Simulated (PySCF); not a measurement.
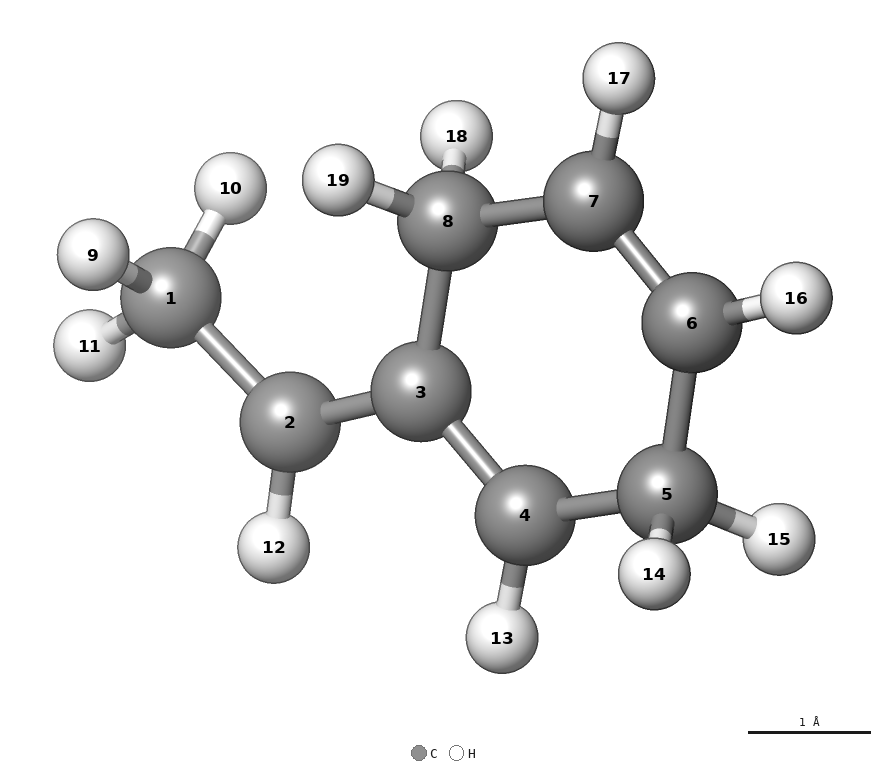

Numbered structure. The species is neutral and a spin doublet. The computed structure is the end point of a PBE0-D3(BJ)/def2-SVP optimisation. No frequency run is at hand to confirm it as a minimum.

Which atoms are bonded, and how long are the bonds? Leave out bonds to hydrogen.

| bond | length (Å) | order |
| --- | --- | --- |
| C1–C2 | 1.490 | single |
| C2–C3 | 1.398 | delocalised |
| C3–C4 | 1.388 | delocalised |
| C3–C8 | 1.511 | single |
| C4–C5 | 1.490 | single |
| C5–C6 | 1.495 | single |
| C6–C7 | 1.335 | double |
| C7–C8 | 1.495 | single |

Time and hardware: the PBE0-D3(BJ)/def2-SVP geometry optimisation behind this (19 atoms in its input) took 3 min (wall time) on one thread (processor not recorded).
